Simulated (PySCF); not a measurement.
# CH9FSi3: core binding energies at several levels of theory, part 2 of 4

PySCF 2.14.0. Atoms count from 0. The steps go on from the part before.

## 5. Core holes by ΔSCF: PBE0, X2C

Job settings and geometry (Å):

```
{"job": {"kind": "xps", "xc": "PBE0"}, "charge": 0, "multiplicity": 1}
F     -1.147148    -1.331496     1.589854
Si    -1.127145    -1.312554    -0.037318
C      0.052797     0.020679    -0.593181
Si    -0.478005     1.741200    -0.016721
Si     1.850980    -0.358194    -0.152387
H     -2.515382    -1.033116    -0.504093
H     -0.686384    -2.659148    -0.501275
H     -0.010253     0.023264    -1.700028
H     -1.897474     2.000615    -0.409140
H      0.393115     2.781851    -0.644106
H     -0.358347     1.845258     1.467265
H      2.034703    -0.315607     1.328468
H      2.225662    -1.719404    -0.645734
H      2.757158     0.650184    -0.781795
```

Level: delta-SCF UKS PBE0, pcX-2 on the ionised atom, pcseg-1 elsewhere, spin-free X2C.

Standard output:

```text
ground state, core basis on atom 0 (F), 158 functions
  cycle   1  E = -1013.06655181  |g| = 6.01e-01
  cycle   2  E = -1012.99015222  |g| = 9.42e-01
  cycle   3  E = -1013.12982804  |g| = 5.98e-02
  cycle   4  E = -1013.13030457  |g| = 3.40e-02
  cycle   5  E = -1013.13057871  |g| = 6.56e-03
  cycle   6  E = -1013.13059300  |g| = 5.93e-04
  cycle   7  E = -1013.13059305  |g| = 1.85e-04
  E(ground) = -1013.13115095 Eh
hole in F 1s of atom 0
  cycle   1  E = -986.81977958  |g| = 2.60e+00
  cycle   2  E = -986.99658494  |g| = 1.96e+00
  cycle   3  E = -987.71639119  |g| = 2.04e-01
  cycle   4  E = -987.72392024  |g| = 6.59e-02
  cycle   5  E = -987.72628691  |g| = 1.58e-02
  cycle   6  E = -987.72641436  |g| = 3.57e-03
  cycle   7  E = -987.72642147  |g| = 5.91e-04
  cycle   8  E = -987.72642259  |g| = 1.78e-04
  E(ion) = -987.72764354 Eh   <S^2> = 0.7550   hole on atom = 1.000   binding energy = 691.265 eV
ground state, core basis on atom 1 (Si), 169 functions
  cycle   1  E = -1013.15222413  |g| = 2.23e-01
  cycle   2  E = -1013.15129851  |g| = 1.14e-01
  cycle   3  E = -1013.15199597  |g| = 9.00e-02
  cycle   4  E = -1013.15328816  |g| = 6.71e-03
  cycle   5  E = -1013.15329324  |g| = 1.26e-03
  cycle   6  E = -1013.15329531  |g| = 2.43e-04
  E(ground) = -1013.15358646 Eh
hole in Si 1s of atom 1
  cycle   1  E = -944.25572662  |g| = 4.38e+00
  cycle   2  E = -944.63976880  |g| = 1.92e+00
  cycle   3  E = -945.12800694  |g| = 6.54e-01
  cycle   4  E = -945.29505328  |g| = 2.97e-01
  cycle   5  E = -945.32330974  |g| = 8.29e-02
  cycle   6  E = -945.32626975  |g| = 1.33e-02
  cycle   7  E = -945.32634025  |g| = 6.95e-03
  cycle   8  E = -945.32636749  |g| = 1.03e-03
  cycle   9  E = -945.32636789  |g| = 1.53e-04
  E(ion) = -945.32665984 Eh   <S^2> = 0.7518   hole on atom = 1.000   binding energy = 1845.665 eV
hole in Si 2p of atom 1
  cycle   1  E = -1008.86887831  |g| = 1.22e+00
  cycle   2  E = -1008.88758575  |g| = 9.55e-01
  cycle   3  E = -1009.16257295  |g| = 2.57e-01
  cycle   4  E = -1009.18819988  |g| = 9.07e-02
  cycle   5  E = -1009.19054959  |g| = 2.69e-02
  cycle   6  E = -1009.19091537  |g| = 4.86e-03
  cycle   7  E = -1009.19092736  |g| = 1.78e-03
  cycle   8  E = -1009.19092915  |g| = 3.84e-04
  E(ion) = -1009.19124254 Eh   <S^2> = 0.7520   hole on atom = 1.002   binding energy = 107.821 eV
  2p3/2 = 107.556 eV   2p1/2 = 108.176 eV
ground state, core basis on atom 2 (C), 158 functions
  cycle   1  E = -1013.08046783  |g| = 6.13e-02
  cycle   2  E = -1013.08038803  |g| = 3.14e-02
  cycle   3  E = -1013.08046066  |g| = 2.67e-02
  cycle   4  E = -1013.08060844  |g| = 1.85e-03
  cycle   5  E = -1013.08061019  |g| = 2.98e-04
  E(ground) = -1013.08048570 Eh
hole in C 1s of atom 2
  cycle   1  E = -1001.85027065  |g| = 1.53e+00
  cycle   2  E = -1001.21729368  |g| = 1.79e+00
  cycle   3  E = -1002.40299583  |g| = 2.89e-01
  cycle   4  E = -1002.43637965  |g| = 1.05e-01
  cycle   5  E = -1002.43977331  |g| = 4.24e-02
  cycle   6  E = -1002.44040433  |g| = 3.33e-03
  cycle   7  E = -1002.44041329  |g| = 1.48e-03
  cycle   8  E = -1002.44041712  |g| = 4.99e-04
  E(ion) = -1002.44031107 Eh   <S^2> = 0.7638   hole on atom = 1.000   binding energy = 289.534 eV
ground state, core basis on atom 3 (Si), 169 functions
  cycle   1  E = -1013.14454603  |g| = 2.09e-01
  cycle   2  E = -1013.14452120  |g| = 3.67e-02
  cycle   3  E = -1013.14440427  |g| = 3.85e-02
  cycle   4  E = -1013.14475863  |g| = 6.40e-03
  cycle   5  E = -1013.14476514  |g| = 8.11e-04
  cycle   6  E = -1013.14476418  |g| = 1.61e-04
  E(ground) = -1013.14442123 Eh
hole in Si 1s of atom 3
  cycle   1  E = -944.28098002  |g| = 4.38e+00
  cycle   2  E = -944.74958419  |g| = 1.86e+00
  cycle   3  E = -945.24186120  |g| = 4.73e-01
  cycle   4  E = -945.34692634  |g| = 1.56e-01
  cycle   5  E = -945.36102009  |g| = 4.06e-02
  cycle   6  E = -945.36187929  |g| = 1.17e-02
  cycle   7  E = -945.36194588  |g| = 2.56e-03
  cycle   8  E = -945.36194758  |g| = 1.02e-03
  cycle   9  E = -945.36194834  |g| = 2.09e-04
  E(ion) = -945.36157672 Eh   <S^2> = 0.7519   hole on atom = 1.000   binding energy = 1844.465 eV
hole in Si 2p of atom 3
  cycle   1  E = -1008.89143478  |g| = 1.22e+00
  cycle   2  E = -1008.95582105  |g| = 8.96e-01
  cycle   3  E = -1009.21158310  |g| = 1.29e-01
  cycle   4  E = -1009.22108854  |g| = 4.76e-02
  cycle   5  E = -1009.22219731  |g| = 2.12e-02
  cycle   6  E = -1009.22244871  |g| = 2.72e-03
  cycle   7  E = -1009.22245206  |g| = 1.04e-03
  cycle   8  E = -1009.22245317  |g| = 5.92e-04
  cycle   9  E = -1009.22245398  |g| = 1.26e-04
  E(ion) = -1009.22208451 Eh   <S^2> = 0.7530   hole on atom = 1.002   binding energy = 106.732 eV
  2p3/2 = 106.520 eV   2p1/2 = 107.136 eV
```

It took 59 s on 1 thread of Intel Xeon Platinum 8259CL at 2.50GHz, shared host; peak memory 0.68 GiB.

Binding energies by hole, beside the orbital energy of the ground state; the difference holds orbital relaxation and, for a density functional, its self-interaction error:

```csv
hole,stands for,environment,ΔSCF (eV; 2p as the shell's mean),−ε (eV),⟨S²⟩
F1s on F0,F0,fluorine bonded to Si,691.26,674.2,0.755
Si1s on Si1,Si1,"silicon bonded to C, F, 2 H",1845.66,1807.8,0.752
Si2p on Si1,Si1,"silicon bonded to C, F, 2 H",107.76,100.5,0.752
C1s on C2,C2,sp3 CH bonded to 3 Si,289.53,278.6,0.764
Si1s on Si3,"Si3, Si4","silicon bonded to C, 3 H",1844.47,1806.8,0.752
Si2p on Si3,"Si3, Si4","silicon bonded to C, 3 H",106.73,99.7,0.753
```

Each hole run stands for the others of its class of like atoms.

With the spin-orbit splitting: Si1 2p3/2 107.56, 2p1/2 108.18 eV; Si3 2p3/2 106.52, 2p1/2 107.14 eV. The table gives each 2p level as the mean over the whole 2p shell (two parts 2p3/2, one part 2p1/2), which differs a little from the single hole in the log.

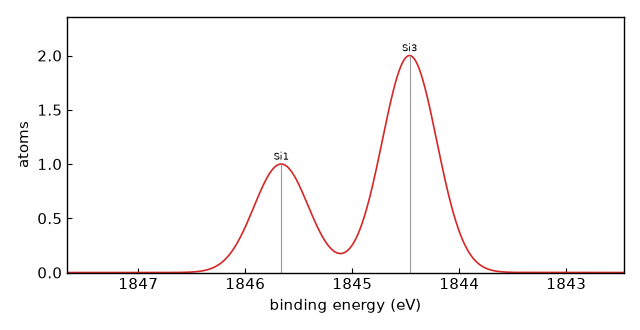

The Si1s photoelectron lines, weighted by the number of atoms. Lines are broadened to a width of 0.60 eV (Gaussian).

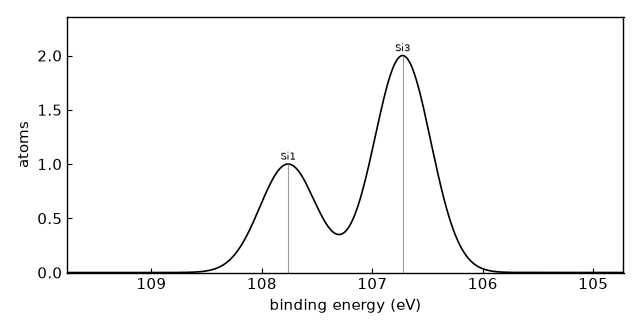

The Si2p photoelectron lines, weighted by the number of atoms. Lines are broadened to a width of 0.60 eV (Gaussian).

## 6. X-ray photoelectron lines: PBE, X2C

The job, as its differences from that of step 5:

```diff
@@ -1,2 +1,2 @@
-{"job": {"kind": "xps", "xc": "PBE0"}, "charge": 0, "multiplicity": 1}
+{"job": {"kind": "xps", "xc": "PBE"}, "charge": 0, "multiplicity": 1}
 F     -1.147148    -1.331496     1.589854
```

With the program's defaults for keys left out, this is: delta-SCF UKS PBE, pcX-2 on the ionised atom, pcseg-1 elsewhere, spin-free X2C.

Standard output:

```text
ground state, core basis on atom 0 (F), 158 functions
  cycle   1  E = -1012.93860900  |g| = 7.10e-01
  cycle   2  E = -1012.64292996  |g| = 1.49e+00
  cycle   3  E = -1013.03097526  |g| = 1.44e-01
  cycle   4  E = -1013.03396703  |g| = 8.11e-02
  cycle   5  E = -1013.03549664  |g| = 1.55e-02
  cycle   6  E = -1013.03557777  |g| = 3.73e-03
  cycle   7  E = -1013.03558561  |g| = 7.17e-04
  cycle   8  E = -1013.03558415  |g| = 1.47e-04
  E(ground) = -1013.03631378 Eh
hole in F 1s of atom 0
  cycle   1  E = -986.72870874  |g| = 2.62e+00
  cycle   2  E = -986.52816878  |g| = 2.32e+00
  cycle   3  E = -987.60352142  |g| = 3.30e-01
  cycle   4  E = -987.61421806  |g| = 2.05e-01
  cycle   5  E = -987.63865577  |g| = 4.83e-02
  cycle   6  E = -987.63981411  |g| = 1.40e-02
  cycle   7  E = -987.63994687  |g| = 1.98e-03
  cycle   8  E = -987.63994893  |g| = 3.87e-04
  E(ion) = -987.64155514 Eh   <S^2> = 0.7540   hole on atom = 1.000   binding energy = 691.027 eV
ground state, core basis on atom 1 (Si), 169 functions
  cycle   1  E = -1013.05821330  |g| = 2.79e-01
  cycle   2  E = -1013.05592729  |g| = 1.47e-01
  cycle   3  E = -1013.05445864  |g| = 1.71e-01
  cycle   4  E = -1013.05926302  |g| = 1.75e-02
  cycle   5  E = -1013.05930793  |g| = 3.88e-03
  cycle   6  E = -1013.05931164  |g| = 1.05e-03
  cycle   7  E = -1013.05931219  |g| = 2.34e-04
  E(ground) = -1013.05967107 Eh
hole in Si 1s of atom 1
  cycle   1  E = -944.19706281  |g| = 4.42e+00
  cycle   2  E = -942.27355102  |g| = 2.78e+00
  cycle   3  E = -940.19780371  |g| = 2.41e+00
  cycle   4  E = -945.03961935  |g| = 7.76e-01
  cycle   5  E = -945.05783945  |g| = 8.07e-01
  cycle   6  E = -945.27127152  |g| = 1.01e-01
  cycle   7  E = -945.27670105  |g| = 4.59e-02
  cycle   8  E = -945.27757182  |g| = 2.02e-02
  cycle   9  E = -945.27780615  |g| = 4.64e-03
  cycle  10  E = -945.27781773  |g| = 7.53e-04
  cycle  11  E = -945.27781880  |g| = 1.75e-04
  E(ion) = -945.27818336 Eh   <S^2> = 0.7514   hole on atom = 1.000   binding energy = 1844.428 eV
hole in Si 2p of atom 1
  cycle   1  E = -1008.78556052  |g| = 1.23e+00
  cycle   2  E = -1007.66519507  |g| = 1.63e+00
  cycle   3  E = -1008.96400879  |g| = 4.35e-01
  cycle   4  E = -1009.10565355  |g| = 1.01e-01
  cycle   5  E = -1009.10778292  |g| = 9.24e-02
  cycle   6  E = -1009.11109743  |g| = 2.34e-02
  cycle   7  E = -1009.11133332  |g| = 4.94e-03
  cycle   8  E = -1009.11133944  |g| = 3.77e-03
  cycle   9  E = -1009.11134757  |g| = 3.65e-04
  E(ion) = -1009.11174037 Eh   <S^2> = 0.7514   hole on atom = 1.002   binding energy = 107.429 eV
  2p3/2 = 107.151 eV   2p1/2 = 107.780 eV
ground state, core basis on atom 2 (C), 158 functions
  cycle   1  E = -1012.98575826  |g| = 7.74e-02
  cycle   2  E = -1012.98526704  |g| = 5.74e-02
  cycle   3  E = -1012.98547489  |g| = 5.07e-02
  cycle   4  E = -1012.98600211  |g| = 6.04e-03
  cycle   5  E = -1012.98601366  |g| = 7.16e-04
  cycle   6  E = -1012.98601633  |g| = 2.21e-04
  E(ground) = -1012.98579847 Eh
hole in C 1s of atom 2
  cycle   1  E = -1001.76699050  |g| = 1.54e+00
  cycle   2  E = -1000.35859062  |g| = 2.25e+00
  cycle   3  E = -1002.28308975  |g| = 4.02e-01
  cycle   4  E = -1002.33256023  |g| = 2.67e-01
  cycle   5  E = -1002.35481881  |g| = 1.01e-01
  cycle   6  E = -1002.35874787  |g| = 8.57e-03
  cycle   7  E = -1002.35879353  |g| = 2.74e-03
  cycle   8  E = -1002.35879732  |g| = 4.32e-04
  E(ion) = -1002.35860223 Eh   <S^2> = 0.7615   hole on atom = 1.000   binding energy = 289.181 eV
ground state, core basis on atom 3 (Si), 169 functions
  cycle   1  E = -1013.05128725  |g| = 2.68e-01
  cycle   2  E = -1013.05108006  |g| = 5.55e-02
  cycle   3  E = -1013.05031661  |g| = 7.25e-02
  cycle   4  E = -1013.05151550  |g| = 1.73e-02
  cycle   5  E = -1013.05158150  |g| = 2.50e-03
  cycle   6  E = -1013.05158286  |g| = 6.48e-04
  cycle   7  E = -1013.05158326  |g| = 1.40e-04
  E(ground) = -1013.05109294 Eh
hole in Si 1s of atom 3
  cycle   1  E = -944.22070491  |g| = 4.42e+00
  cycle   2  E = -944.05382021  |g| = 2.36e+00
  cycle   3  E = -944.83272219  |g| = 8.54e-01
  cycle   4  E = -945.24706342  |g| = 3.13e-01
  cycle   5  E = -945.30795547  |g| = 7.12e-02
  cycle   6  E = -945.30966669  |g| = 4.72e-02
  cycle   7  E = -945.31088925  |g| = 1.03e-02
  cycle   8  E = -945.31094142  |g| = 3.11e-03
  cycle   9  E = -945.31094574  |g| = 9.80e-04
  cycle  10  E = -945.31094596  |g| = 1.83e-04
  E(ion) = -945.31041881 Eh   <S^2> = 0.7515   hole on atom = 1.000   binding energy = 1843.318 eV
hole in Si 2p of atom 3
  cycle   1  E = -1008.80702930  |g| = 1.23e+00
  cycle   2  E = -1008.53727958  |g| = 1.24e+00
  cycle   3  E = -1009.09472892  |g| = 2.53e-01
  cycle   4  E = -1009.13536239  |g| = 9.73e-02
  cycle   5  E = -1009.13928788  |g| = 5.82e-02
  cycle   6  E = -1009.14124550  |g| = 9.11e-03
  cycle   7  E = -1009.14128713  |g| = 2.66e-03
  cycle   8  E = -1009.14128633  |g| = 1.38e-03
  cycle   9  E = -1009.14128994  |g| = 1.21e-04
  E(ion) = -1009.14076315 Eh   <S^2> = 0.7518   hole on atom = 1.002   binding energy = 106.405 eV
  2p3/2 = 106.188 eV   2p1/2 = 106.811 eV
```

Run time: 34 s. Hardware: 1 thread of Intel Xeon Platinum 8259CL at 2.50GHz, shared host; peak memory 0.62 GiB.

The holes in one table. −ε is the ground-state orbital energy:

```csv
hole,stands for,environment,ΔSCF (eV; 2p as the shell's mean),−ε (eV),⟨S²⟩
F1s on F0,F0,fluorine bonded to Si,691.03,660.2,0.754
Si1s on Si1,Si1,"silicon bonded to C, F, 2 H",1844.43,1784.5,0.751
Si2p on Si1,Si1,"silicon bonded to C, F, 2 H",107.36,95.0,0.751
C1s on C2,C2,sp3 CH bonded to 3 Si,289.18,269.4,0.762
Si1s on Si3,"Si3, Si4","silicon bonded to C, 3 H",1843.32,1783.7,0.751
Si2p on Si3,"Si3, Si4","silicon bonded to C, 3 H",106.40,94.2,0.752
```

Each hole run stands for the others of its class of like atoms.

With the spin-orbit splitting: Si1 2p3/2 107.15, 2p1/2 107.78 eV; Si3 2p3/2 106.19, 2p1/2 106.81 eV. The table gives each 2p level as the mean over the whole 2p shell (two parts 2p3/2, one part 2p1/2), which differs a little from the single hole in the log.

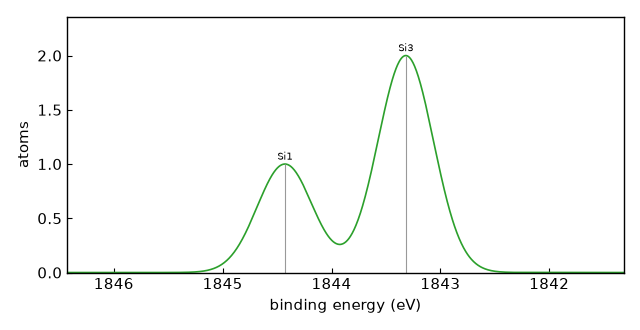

The Si1s photoelectron lines, weighted by the number of atoms. Lines are broadened to a width of 0.60 eV (Gaussian).

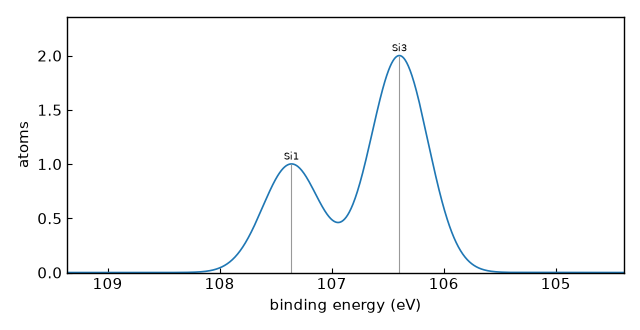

The Si2p photoelectron lines, weighted by the number of atoms. Lines are broadened to a width of 0.60 eV (Gaussian).

[end of part 2 of 4]
